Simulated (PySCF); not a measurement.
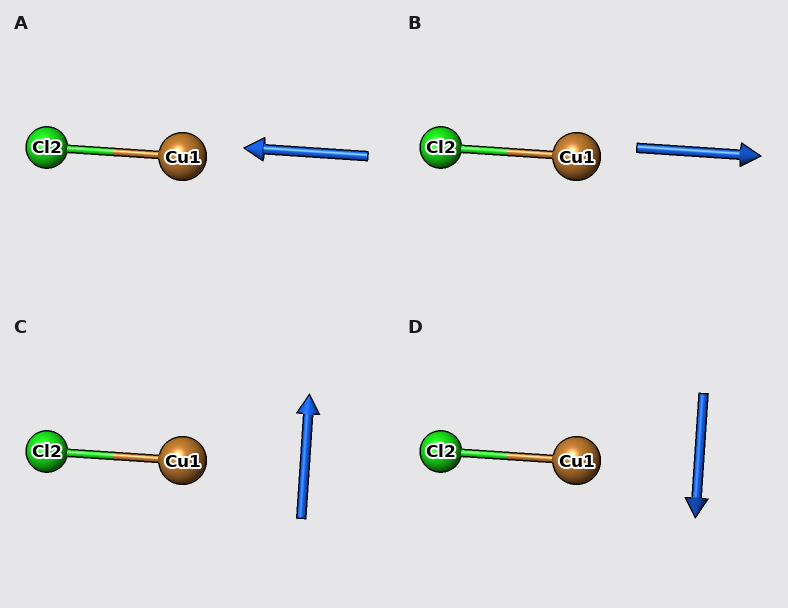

The same molecule four times, each with an arrow. The species is neutral and a spin singlet. The computed structure is the end point of a PBE/def2-TZVP optimisation. Level of theory: RKS-based PBE, Cu def2-TZVP, Cl def2-TZVP; non-relativistic; density fitting (PySCF 2.14.0).

Question: Which arrow points along the dipole moment, from the negative to the positive end?

Answer: B. The dipole moment is 4.48 D; it points from the side of Cl2 to the side of Cu1 (the outermost atoms at the two ends).

The search tried a few shapes and spins; others may lie lower.

Time and hardware: the PySCF run behind this (2 atoms in its input) took 5.9 s on 2 threads of Arm Neoverse V2. The host was shared with other jobs, which can slow a run.
